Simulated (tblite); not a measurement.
# Geometry relaxation of CH$_{11}$N$_{3}$Si$_{3}$

The run: geometry relaxation of CH$_{11}$N$_{3}$Si$_{3}$, SMILES N[Si@H]1N[SiH2]CN[SiH2]1. Method and program: GFN2-xTB geometry optimisation, gas phase (tblite 0.8.0).

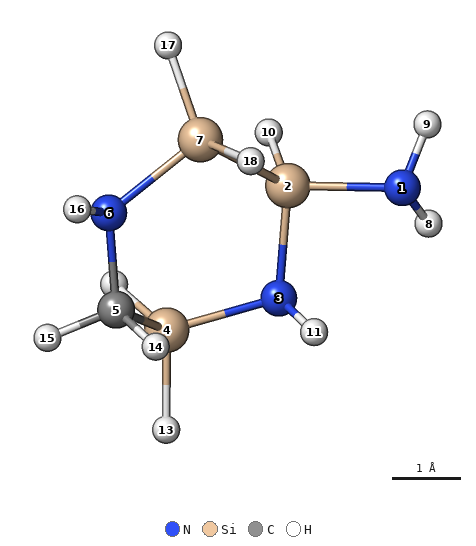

The input geometry (ball-and-stick view, seen at a tilt; atoms are numbered from 1 in the order of the input).

**Key numbers**

| quantity | value |
| --- | --- |
| outcome | converged |
| total energy | −592.3832 eV |
| hardware | 1 CPU thread, shared host |
| wall time | 1.1 s |
| peak memory | 0.18 GiB |

**Input**
```
{"job": {"xc": "GFN2-xTB", "basis": "xTB", "kind": "relax"}, "charge": 0, "multiplicity": 1}
N      2.738400    -0.379400     0.583500
Si     1.390600    -0.284800    -0.464900
N      0.517200    -1.530400     0.305400
Si    -1.134300    -1.462600    -0.206000
C     -1.999000     0.202100     0.213200
N     -1.458400     1.385100    -0.510900
Si     0.209600     1.861200    -0.444200
H      2.967100    -1.360100     0.675600
H      3.542000     0.044600     0.135300
H      1.821000    -0.716200    -1.795900
H      0.541900    -1.354600     1.300000
H     -1.203600    -1.769700    -1.646900
H     -1.824600    -2.543400     0.563400
H     -1.952200     0.365500     1.286900
H     -3.055700     0.102500    -0.067800
H     -2.026300     2.200100    -0.270300
H      0.528400     2.709300    -1.609600
H      0.389200     2.537000     0.861600
```

The first line tells a small driver script what to run in tblite; the rest is the geometry in Å.

Run as:
```bash
OMP_NUM_THREADS=1 python <driver script> task.json out
```

**The program's output**
```
step      E/eV     max force
  0    -591.60085    2.403
  1    -591.77484    1.194
  2    -591.88757    0.947
  3    -591.94370    0.868
  4    -592.03097    0.943
  5    -592.09092    0.560
  6    -592.12167    0.360
  7    -592.14630    0.389
  8    -592.17373    0.380
  9    -592.19324    0.334
 10    -592.20480    0.251
 11    -592.21359    0.196
 12    -592.22083    0.223
 13    -592.22934    0.235
 14    -592.23811    0.200
 15    -592.24439    0.237
 16    -592.24926    0.222
 17    -592.25471    0.184
 18    -592.26051    0.200
 19    -592.26511    0.154
 20    -592.26856    0.134
 21    -592.27134    0.127
 22    -592.27459    0.149
 23    -592.27923    0.172
 24    -592.28379    0.172
 25    -592.28725    0.138
 26    -592.29000    0.122
 27    -592.29260    0.102
 28    -592.29555    0.109
 29    -592.29841    0.141
 30    -592.30084    0.189
 31    -592.30288    0.164
 32    -592.30600    0.133
 33    -592.30978    0.114
 34    -592.31213    0.133
 35    -592.31716    0.284
 36    -592.32169    0.308
 37    -592.32866    0.291
 38    -592.33539    0.231
 39    -592.33405    0.788
 40    -592.34115    0.405
 41    -592.34645    0.164
 42    -592.35020    0.222
 43    -592.35591    0.393
 44    -592.35883    0.220
 45    -592.36178    0.230
 46    -592.36330    0.087
 47    -592.36431    0.071
 48    -592.36555    0.069
 49    -592.36659    0.069
 50    -592.36779    0.056
 51    -592.36861    0.077
 52    -592.36918    0.070
 53    -592.36964    0.066
 54    -592.37021    0.061
 55    -592.37098    0.064
 56    -592.37171    0.051
 57    -592.37222    0.050
 58    -592.37267    0.061
 59    -592.37325    0.070
 60    -592.37404    0.066
 61    -592.37488    0.074
 62    -592.37557    0.069
 63    -592.37623    0.076
 64    -592.37697    0.087
 65    -592.37762    0.061
 66    -592.37799    0.041
 67    -592.37819    0.035
 68    -592.37842    0.049
 69    -592.37879    0.078
 70    -592.37926    0.084
 71    -592.37963    0.054
 72    -592.37982    0.031
 73    -592.37993    0.025
 74    -592.38005    0.032
 75    -592.38021    0.034
 76    -592.38038    0.034
 77    -592.38051    0.027
 78    -592.38062    0.023
 79    -592.38071    0.021
 80    -592.38080    0.024
 81    -592.38088    0.028
 82    -592.38097    0.027
 83    -592.38106    0.024
 84    -592.38114    0.022
 85    -592.38121    0.017
 86    -592.38128    0.021
 87    -592.38134    0.018
 88    -592.38138    0.015
 89    -592.38142    0.015
 90    -592.38146    0.015
 91    -592.38150    0.020
 92    -592.38155    0.021
 93    -592.38160    0.016
 94    -592.38164    0.012
 95    -592.38167    0.012
 96    -592.38170    0.017
 97    -592.38176    0.019
 98    -592.38182    0.023
 99    -592.38188    0.021
100    -592.38192    0.016
101    -592.38195    0.015
102    -592.38198    0.017
103    -592.38202    0.019
104    -592.38206    0.017
105    -592.38211    0.024
106    -592.38215    0.024
107    -592.38220    0.016
108    -592.38223    0.013
109    -592.38225    0.010
110    -592.38227    0.010
111    -592.38229    0.015
112    -592.38233    0.020
113    -592.38236    0.018
114    -592.38239    0.013
115    -592.38242    0.013
116    -592.38245    0.012
117    -592.38248    0.015
118    -592.38250    0.011
119    -592.38252    0.011
120    -592.38255    0.012
121    -592.38258    0.021
122    -592.38262    0.023
123    -592.38265    0.016
124    -592.38267    0.009
125    -592.38268    0.010
126    -592.38269    0.011
127    -592.38271    0.019
128    -592.38274    0.020
129    -592.38276    0.014
130    -592.38278    0.010
131    -592.38279    0.007
132    -592.38280    0.011
133    -592.38281    0.010
134    -592.38283    0.010
135    -592.38284    0.011
136    -592.38286    0.012
137    -592.38287    0.010
138    -592.38288    0.009
139    -592.38289    0.009
140    -592.38290    0.010
141    -592.38291    0.009
142    -592.38292    0.007
143    -592.38293    0.008
144    -592.38294    0.015
145    -592.38296    0.018
146    -592.38298    0.016
147    -592.38299    0.010
148    -592.38300    0.009
149    -592.38302    0.013
150    -592.38304    0.013
151    -592.38307    0.010
152    -592.38308    0.008
153    -592.38310    0.009
154    -592.38311    0.010
155    -592.38312    0.011
156    -592.38314    0.009
157    -592.38315    0.006
158    -592.38315    0.006
159    -592.38316    0.004
160    -592.38316    0.005
161    -592.38316    0.005
162    -592.38317    0.005
163    -592.38317    0.004
164    -592.38317    0.002
```

**Trajectory as extended XYZ (Å, eV, eV/Å), 12 frames, from step=0 to step=164**
```
18
Properties=species:S:1:pos:R:3:forces:R:3 step=0 energy=-591.60085
N     2.7384   -0.3794    0.5835    1.3120   0.2050  -0.1510
Si    1.3906   -0.2848   -0.4649   -0.1910   2.2110  -0.9220
N     0.5172   -1.5304    0.3054   -1.4630  -0.3690   0.2300
Si   -1.1343   -1.4626   -0.2060   -0.8520  -0.6950  -0.0470
C    -1.9990    0.2021    0.2132    0.2970   0.2640  -0.8990
N    -1.4584    1.3851   -0.5109   -0.3330  -0.0610   0.5120
Si    0.2096    1.8612   -0.4442    0.8380  -1.5760   0.2090
H     2.9671   -1.3601    0.6756    0.2090  -0.0630   0.3940
H     3.5420    0.0446    0.1353    0.1120   0.1380   0.4820
H     1.8210   -0.7162   -1.7959   -0.2540  -0.2150  -0.2710
H     0.5419   -1.3546    1.3000    0.2330  -0.3650   0.1820
H    -1.2036   -1.7697   -1.6469    0.0740   0.1570   0.2770
H    -1.8246   -2.5434    0.5634    0.1470   0.3510  -0.1750
H    -1.9522    0.3655    1.2869   -0.0840   0.0250   0.2760
H    -3.0557    0.1025   -0.0678    0.1460   0.0980   0.1210
H    -2.0263    2.2001   -0.2703   -0.1610  -0.3440  -0.3030
H     0.5284    2.7093   -1.6096   -0.2400   0.0070   0.2450
H     0.3892    2.5370    0.8616    0.2100   0.2320  -0.1600
18
Properties=species:S:1:pos:R:3:forces:R:3 step=14 energy=-592.23811
N     2.8567   -0.3390    0.5077    0.0870   0.0180   0.0490
Si    1.4409   -0.2121   -0.4843    0.0790  -0.1370  -0.0960
N     0.4248   -1.4300    0.2561   -0.0910  -0.0160   0.0700
Si   -1.2380   -1.4796   -0.2051    0.0230  -0.0010   0.0320
C    -2.0565    0.1983    0.1999    0.0290   0.1010   0.0340
N    -1.4034    1.3321   -0.4496   -0.0710   0.0560   0.0390
Si    0.2711    1.7637   -0.3697    0.0010   0.0040   0.0630
H     3.1071   -1.2714    0.8054   -0.0450   0.0370  -0.0160
H     3.7016    0.1446    0.2498   -0.1110   0.0940  -0.0460
H     1.6480   -0.7537   -1.8546   -0.0020   0.0640   0.1110
H     0.6030   -1.5766    1.2393    0.0320  -0.0830  -0.1200
H    -1.2575   -1.7530   -1.6357   -0.0440   0.0170  -0.0840
H    -1.8937   -2.5260    0.5739   -0.0390  -0.0680   0.0860
H    -2.0525    0.3175    1.2918    0.0510   0.0630   0.1260
H    -3.1166    0.2009   -0.0701    0.0770  -0.0440  -0.1790
H    -2.0251    2.1319   -0.4556    0.0210  -0.0310  -0.0650
H     0.4149    2.6696   -1.5255   -0.0150  -0.0310   0.0680
H     0.5666    2.5891    0.8348    0.0200  -0.0430  -0.0710
18
Properties=species:S:1:pos:R:3:forces:R:3 step=29 energy=-592.29841
N     2.8368   -0.2597    0.5268   -0.0230  -0.0120   0.0120
Si    1.4252   -0.2609   -0.4725   -0.0300   0.0480  -0.0390
N     0.3964   -1.4779    0.2398   -0.0060  -0.0050  -0.0190
Si   -1.2836   -1.4841   -0.1390    0.0000   0.0310  -0.0280
C    -2.0622    0.2261    0.2130    0.0060  -0.0260   0.0170
N    -1.3638    1.3252   -0.4426   -0.0280  -0.0190   0.0360
Si    0.3092    1.7336   -0.3204   -0.0780   0.0770  -0.0330
H     3.1962   -1.1586    0.8076    0.0810   0.0080  -0.0050
H     3.5969    0.3327    0.2362    0.0040  -0.0320   0.0530
H     1.6842   -0.7542   -1.8475    0.0080  -0.0290   0.0380
H     0.6932   -1.9162    1.0938    0.0460  -0.0340  -0.0300
H    -1.4052   -1.6970   -1.5838   -0.0110  -0.0950   0.0100
H    -1.9337   -2.5239    0.6657    0.0270   0.0480  -0.0060
H    -2.1462    0.3984    1.2961    0.0170   0.0230  -0.0010
H    -3.0876    0.2023   -0.1681   -0.0010   0.0420   0.0200
H    -1.9946    2.1002   -0.5891    0.0440   0.0760   0.0060
H     0.4392    2.6534   -1.4654    0.0410  -0.0110   0.0160
H     0.6908    2.5669    0.8576   -0.0960  -0.0910  -0.0480
18
Properties=species:S:1:pos:R:3:forces:R:3 step=44 energy=-592.35883
N     2.8416   -0.2227    0.5416   -0.0340  -0.0090  -0.0070
Si    1.4439   -0.2773   -0.4780   -0.0380  -0.0440   0.0610
N     0.3670   -1.4298    0.2731    0.0710  -0.0760   0.0960
Si   -1.3155   -1.4637   -0.0961   -0.0050   0.0000  -0.0060
C    -2.0706    0.2699    0.1870    0.0150  -0.0660   0.0280
N    -1.3785    1.3462   -0.5011    0.0460  -0.0150  -0.0730
Si    0.2972    1.6995   -0.3329    0.1110   0.0020  -0.0650
H     3.3296   -1.0757    0.7678   -0.0290   0.0100  -0.0290
H     3.5110    0.5084    0.3680    0.0040  -0.0220   0.0150
H     1.7665   -0.8187   -1.8259    0.0130   0.0390   0.0330
H     0.7616   -2.2318    0.7449   -0.0660   0.1420  -0.1540
H    -1.5552   -1.8449   -1.4955   -0.0160  -0.0060  -0.0250
H    -1.9447   -2.4341    0.8028   -0.0070   0.0060   0.0530
H    -2.1328    0.4707    1.2661   -0.0020  -0.0040   0.0140
H    -3.1017    0.2499   -0.1761   -0.0250  -0.0440   0.0040
H    -1.9765    2.1539   -0.6031   -0.0320   0.0270  -0.0150
H     0.5468    2.6469   -1.4331   -0.0400   0.0030   0.0000
H     0.6015    2.4593    0.8990    0.0340   0.0560   0.0690
18
Properties=species:S:1:pos:R:3:forces:R:3 step=59 energy=-592.37325
N     2.8255   -0.2211    0.5820   -0.0020  -0.0040  -0.0410
Si    1.4417   -0.2644   -0.4557   -0.0560  -0.0230   0.0300
N     0.3635   -1.4386    0.2589   -0.0180   0.0280  -0.0240
Si   -1.3278   -1.4733   -0.0725    0.0100   0.0090   0.0160
C    -2.0567    0.2723    0.1803    0.0140  -0.0120   0.0040
N    -1.3598    1.3351   -0.5302   -0.0100   0.0010   0.0120
Si    0.3091    1.7159   -0.3296   -0.0210  -0.0290  -0.0100
H     3.3410   -1.0732    0.7356   -0.0030  -0.0320   0.0280
H     3.4763    0.5312    0.4316    0.0300   0.0160   0.0350
H     1.7906   -0.7883   -1.7983    0.0330   0.0200  -0.0580
H     0.7693   -2.3096    0.5589    0.0150  -0.0090   0.0160
H    -1.6182   -1.9053   -1.4481   -0.0230  -0.0120  -0.0190
H    -1.9443   -2.3926    0.8909    0.0110   0.0000   0.0070
H    -2.1143    0.4895    1.2564    0.0020   0.0110  -0.0100
H    -3.0908    0.2469   -0.1781    0.0240   0.0000   0.0130
H    -1.9643    2.1366   -0.6512   -0.0050   0.0020  -0.0190
H     0.5405    2.6681   -1.4278   -0.0010  -0.0020  -0.0080
H     0.6100    2.4772    0.9053    0.0010   0.0360   0.0260
18
Properties=species:S:1:pos:R:3:forces:R:3 step=74 energy=-592.38005
N     2.8126   -0.2569    0.5985    0.0100   0.0050  -0.0040
Si    1.4488   -0.2380   -0.4651    0.0040   0.0030  -0.0140
N     0.3733   -1.4392    0.2028    0.0010  -0.0300  -0.0020
Si   -1.3278   -1.4793   -0.0652   -0.0020  -0.0220  -0.0060
C    -2.0437    0.2709    0.1880    0.0000  -0.0010   0.0020
N    -1.3576    1.3269   -0.5423    0.0010   0.0040  -0.0080
Si    0.3033    1.7341   -0.3317    0.0010   0.0250   0.0140
H     3.2937   -1.1297    0.7511   -0.0050   0.0090   0.0100
H     3.4878    0.4842    0.5143    0.0040  -0.0060   0.0030
H     1.8204   -0.6919   -1.8315    0.0110  -0.0060   0.0110
H     0.7923   -2.3052    0.5026   -0.0160   0.0140  -0.0130
H    -1.6780   -1.9469   -1.4175    0.0050   0.0140   0.0100
H    -1.9099   -2.3773    0.9401    0.0120   0.0000   0.0030
H    -2.0806    0.4967    1.2626    0.0020   0.0100   0.0120
H    -3.0837    0.2431   -0.1485   -0.0070   0.0140  -0.0040
H    -1.9720    2.1140   -0.7004   -0.0140  -0.0020   0.0010
H     0.5279    2.6744   -1.4428   -0.0020  -0.0070   0.0060
H     0.5844    2.5265    0.8934   -0.0050  -0.0240  -0.0200
18
Properties=species:S:1:pos:R:3:forces:R:3 step=89 energy=-592.38142
N     2.8059   -0.2537    0.6113   -0.0060   0.0030  -0.0010
Si    1.4584   -0.2357   -0.4741    0.0000  -0.0040  -0.0090
N     0.3767   -1.4492    0.1620   -0.0010   0.0020   0.0060
Si   -1.3317   -1.4769   -0.0558   -0.0030   0.0070   0.0020
C    -2.0429    0.2767    0.1952   -0.0020  -0.0020  -0.0010
N    -1.3605    1.3219   -0.5550    0.0030  -0.0030   0.0110
Si    0.2998    1.7298   -0.3377    0.0030  -0.0020  -0.0050
H     3.2833   -1.1258    0.7781   -0.0080   0.0050   0.0050
H     3.4823    0.4878    0.5423    0.0010  -0.0010  -0.0020
H     1.8599   -0.6833   -1.8341    0.0020   0.0020   0.0070
H     0.7911   -2.3266    0.4319    0.0110  -0.0030  -0.0010
H    -1.7168   -1.9496   -1.3957   -0.0050  -0.0020  -0.0030
H    -1.8829   -2.3654    0.9751   -0.0060  -0.0010  -0.0040
H    -2.0703    0.5158    1.2676    0.0140  -0.0010  -0.0060
H    -3.0863    0.2482   -0.1313   -0.0010   0.0070  -0.0030
H    -1.9759    2.1064   -0.7237   -0.0020  -0.0100   0.0050
H     0.5283    2.6754   -1.4422   -0.0020   0.0020  -0.0030
H     0.5729    2.5105    0.8943    0.0030  -0.0010   0.0010
18
Properties=species:S:1:pos:R:3:forces:R:3 step=104 energy=-592.38206
N     2.7936   -0.2432    0.6180   -0.0040  -0.0010   0.0050
Si    1.4598   -0.2340   -0.4839   -0.0070   0.0060   0.0100
N     0.3775   -1.4502    0.1467    0.0060  -0.0110   0.0120
Si   -1.3323   -1.4784   -0.0615    0.0000  -0.0070  -0.0040
C    -2.0361    0.2760    0.2028   -0.0010  -0.0030   0.0000
N    -1.3606    1.3209   -0.5538   -0.0010  -0.0040   0.0000
Si    0.3004    1.7310   -0.3486   -0.0060  -0.0030   0.0000
H     3.2480   -1.1195    0.8219    0.0040   0.0030   0.0040
H     3.4865    0.4814    0.5358   -0.0010  -0.0030  -0.0010
H     1.8773   -0.6862   -1.8357    0.0020  -0.0020  -0.0170
H     0.7968   -2.3253    0.4181   -0.0130   0.0040  -0.0080
H    -1.7279   -1.9486   -1.3999    0.0040   0.0070   0.0040
H    -1.8822   -2.3708    0.9676    0.0050   0.0050  -0.0040
H    -2.0444    0.5107    1.2763    0.0050   0.0050  -0.0020
H    -3.0843    0.2539   -0.1077    0.0000  -0.0020   0.0010
H    -1.9794    2.1023   -0.7230    0.0000  -0.0020   0.0060
H     0.5166    2.6819   -1.4506    0.0040  -0.0010  -0.0050
H     0.5819    2.5044    0.8859    0.0020   0.0100   0.0000
18
Properties=species:S:1:pos:R:3:forces:R:3 step=119 energy=-592.38252
N     2.7842   -0.2375    0.6282    0.0000   0.0030   0.0000
Si    1.4588   -0.2333   -0.4835    0.0000  -0.0050   0.0040
N     0.3784   -1.4545    0.1414   -0.0050   0.0070  -0.0030
Si   -1.3314   -1.4795   -0.0673    0.0030  -0.0020  -0.0010
C    -2.0299    0.2742    0.2123    0.0030   0.0010  -0.0020
N    -1.3629    1.3194   -0.5515    0.0040   0.0060  -0.0040
Si    0.2987    1.7323   -0.3582    0.0110   0.0010   0.0020
H     3.2234   -1.1135    0.8644   -0.0040   0.0000  -0.0070
H     3.4885    0.4744    0.5321    0.0030   0.0000   0.0030
H     1.8803   -0.6820   -1.8367    0.0060   0.0000   0.0040
H     0.7955   -2.3366    0.3914    0.0030  -0.0040   0.0010
H    -1.7266   -1.9373   -1.4100   -0.0020   0.0040   0.0070
H    -1.8789   -2.3771    0.9583   -0.0010   0.0000  -0.0090
H    -2.0204    0.5062    1.2862   -0.0070   0.0020   0.0010
H    -3.0823    0.2558   -0.0837   -0.0020  -0.0050   0.0070
H    -1.9827    2.1015   -0.7126   -0.0080  -0.0010   0.0010
H     0.5138    2.6738   -1.4692   -0.0040  -0.0070  -0.0020
H     0.5848    2.5200    0.8667    0.0010   0.0010  -0.0020
18
Properties=species:S:1:pos:R:3:forces:R:3 step=134 energy=-592.38283
N     2.7796   -0.2344    0.6399    0.0030  -0.0010   0.0030
Si    1.4611   -0.2302   -0.4802    0.0000   0.0010  -0.0010
N     0.3790   -1.4546    0.1350   -0.0010  -0.0040   0.0000
Si   -1.3309   -1.4785   -0.0729   -0.0030   0.0080   0.0010
C    -2.0268    0.2733    0.2244    0.0020   0.0030  -0.0020
N    -1.3673    1.3198   -0.5448    0.0020   0.0000   0.0050
Si    0.2964    1.7335   -0.3683   -0.0040   0.0060   0.0030
H     3.2053   -1.1141    0.8862    0.0010  -0.0080   0.0010
H     3.4957    0.4648    0.5383   -0.0060   0.0080   0.0010
H     1.8964   -0.6784   -1.8290    0.0010   0.0000  -0.0030
H     0.7961   -2.3399    0.3739    0.0000  -0.0030   0.0030
H    -1.7295   -1.9197   -1.4196    0.0000   0.0010  -0.0010
H    -1.8795   -2.3890    0.9401    0.0020   0.0000   0.0000
H    -2.0066    0.5030    1.2988    0.0010  -0.0030  -0.0040
H    -3.0826    0.2548   -0.0597    0.0020   0.0010   0.0020
H    -1.9906    2.0999   -0.7030    0.0030  -0.0030   0.0020
H     0.5035    2.6583   -1.4946   -0.0030  -0.0010   0.0000
H     0.5920    2.5379    0.8439   -0.0010  -0.0060  -0.0080
18
Properties=species:S:1:pos:R:3:forces:R:3 step=149 energy=-592.38302
N     2.7724   -0.2353    0.6505    0.0010  -0.0030  -0.0010
Si    1.4623   -0.2326   -0.4799    0.0080   0.0090   0.0040
N     0.3785   -1.4598    0.1265    0.0090  -0.0040   0.0020
Si   -1.3317   -1.4770   -0.0782   -0.0020  -0.0070  -0.0030
C    -2.0236    0.2731    0.2330   -0.0030   0.0030   0.0020
N    -1.3692    1.3198   -0.5391    0.0020   0.0030  -0.0020
Si    0.2962    1.7312   -0.3798    0.0060  -0.0020  -0.0020
H     3.2040   -1.1137    0.8919   -0.0020   0.0030  -0.0010
H     3.4826    0.4721    0.5625   -0.0090   0.0000  -0.0010
H     1.9095   -0.6770   -1.8258    0.0000  -0.0040  -0.0040
H     0.7945   -2.3463    0.3639   -0.0070   0.0090  -0.0020
H    -1.7320   -1.9062   -1.4283   -0.0020  -0.0010   0.0000
H    -1.8789   -2.3932    0.9299   -0.0040  -0.0060   0.0030
H    -1.9930    0.4989    1.3078    0.0040   0.0000   0.0050
H    -3.0819    0.2581   -0.0409   -0.0030  -0.0040  -0.0020
H    -1.9915    2.1018   -0.6910   -0.0060  -0.0010   0.0010
H     0.4894    2.6466   -1.5160    0.0080   0.0010  -0.0020
H     0.6037    2.5459    0.8216    0.0010   0.0020   0.0030
18
Properties=species:S:1:pos:R:3:forces:R:3 step=164 energy=-592.38317
N     2.7630   -0.2329    0.6590    0.0000   0.0000  -0.0020
Si    1.4630   -0.2349   -0.4825   -0.0020   0.0010   0.0000
N     0.3771   -1.4640    0.1166   -0.0010   0.0000  -0.0020
Si   -1.3340   -1.4783   -0.0819   -0.0010  -0.0020  -0.0010
C    -2.0192    0.2729    0.2402    0.0010  -0.0010   0.0000
N    -1.3695    1.3207   -0.5351    0.0010   0.0000  -0.0010
Si    0.2979    1.7294   -0.3896    0.0010   0.0000   0.0010
H     3.2055   -1.1074    0.8945    0.0020   0.0000   0.0010
H     3.4620    0.4871    0.5874    0.0000   0.0000   0.0000
H     1.9204   -0.6815   -1.8245    0.0000   0.0000   0.0020
H     0.7923   -2.3519    0.3494   -0.0020   0.0000   0.0010
H    -1.7412   -1.9011   -1.4320    0.0000   0.0000   0.0000
H    -1.8813   -2.3981    0.9235    0.0010   0.0000  -0.0010
H    -1.9779    0.4952    1.3153    0.0010   0.0010   0.0010
H    -3.0799    0.2605   -0.0244    0.0000   0.0000   0.0000
H    -1.9930    2.1028   -0.6817    0.0000  -0.0010   0.0000
H     0.4913    2.6377   -1.5317   -0.0010  -0.0020   0.0010
H     0.6146    2.5501    0.8057    0.0000   0.0010   0.0010
```

Hardware used: one thread of Arm Neoverse V2. The machine was shared with other jobs.
